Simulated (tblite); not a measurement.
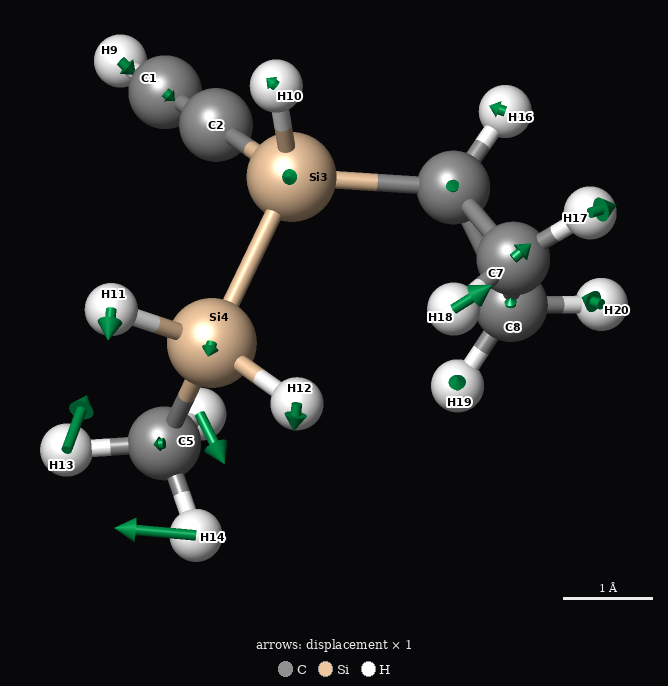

A relaxation of C6H12Si2. The starting structure is drawn; green arrows show the displacements, at their true length. The two geometries are superimposed by the best rigid fit.

The picture is a ball-and-stick view, seen from a free direction.

Method: tblite 0.8.0, GFN2-xTB geometry optimisation, gas phase. 

### Which element moves most?

Hydrogen: up to 0.93 Å, against 0.27 Å for carbon.

### What did the optimiser do to the structure, and how much energy did it gain?

The largest move after the best rigid fit is that of an H atom, 0.93 Å. By element the largest moves are H 0.93 Å, C 0.27 Å, Si 0.18 Å. Some distances before and after: Si–Si 2.217 → 2.322 Å, C–H 1.121 → 1.081 Å, C–Si 1.854 → 1.892 Å, C–Si 1.820 → 1.858 Å. Among the angles between lasting bonds that change: Si–C–C 111.4° → 119.8°, Si–Si–H 107.0° → 114.5°, C–C–H 111.4° → 118.4°. Among other motions, torsion angles change about C–Si by about 50°. After 130 geometry steps the energy has fallen by 0.617 eV. Cost: 1.9 s on 1 thread of Arm Neoverse N1, with other jobs on the host.
